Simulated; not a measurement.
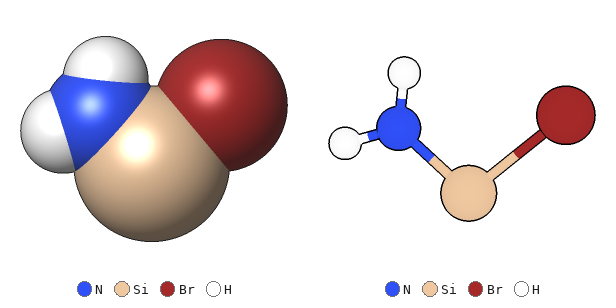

Figure made from data computed with an electronic-structure code.

The same structure drawn twice, from different directions.

Charge +1, doublet. Geometry: the geometry of the neutral molecule.

Give the formula.

Answer. BrH2NSi(+), 5 atoms: 1 bromine, 2 hydrogen, 1 nitrogen and 1 silicon.

How many bonds of each kind are drawn?

Answer. 2 N–H, 1 N–Si, 1 Br–Si. Sticks follow a distance rule.

Run time: the PBE-D4/def2-TZVPP run behind this (5 atoms in its input) needed 2.9 s of wall time on 4 threads of Arm Neoverse V1. The host was shared, so the time is rough. The program was a development build.
